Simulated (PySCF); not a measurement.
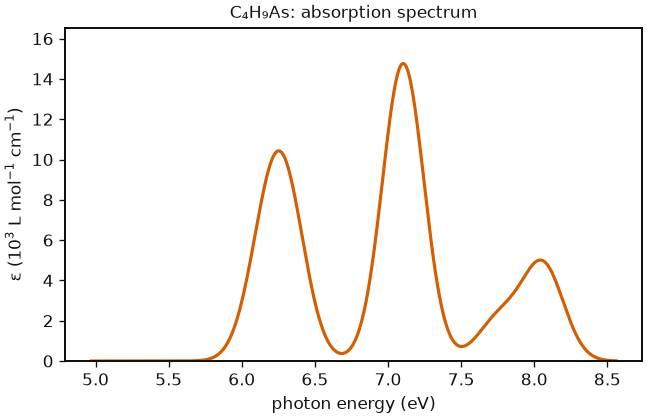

Computed absorption of C₄H₉As, SMILES C1CC[AsH]C1. Vertical TDDFT excitations, ωB97X-D/def2-SVPD in PySCF 2.14.0, at a PBE0-D3(BJ)/def2-SVP geometry (no frequency check), gas phase. The lowest 6 singlet states are shown; each is broadened by a Gaussian of 1/e half-width 0.20 eV.

Where is the lowest singlet, and is it bright?

Answer. S1 lies at 6.17 eV (201 nm) with f = 0.060, mainly HOMO → LUMO (80 %); it is bright.

Does any vertical transition fall in the visible?

Answer. No singlet lies below 3.1 eV (beyond 400 nm), so at this level no vertical transition falls in the visible.

List the transitions behind the spectrum.

Answer.
```csv
state,E (eV),λ (nm),f,main character
S1,6.17,201,0.060,HOMO → LUMO (80 %)
S2,6.30,197,0.083,HOMO → LUMO+1 (82 %)
S3,7.10,175,0.182,HOMO → LUMO+3 (92 %)
S4,7.72,161,0.011,HOMO−1 → LUMO (80 %)
S5,7.79,159,0.016,HOMO → LUMO+2 (60 %)
S6,8.06,154,0.058,HOMO → LUMO+4 (39 %)
```

Caveats: one conformer of a flexible molecule; core orbitals are frozen in the response.

Cost: the TDDFT wB97X-D/def2-SVPD run behind this (14 atoms in its input) took 58 s (wall time) on one thread (processor not recorded).
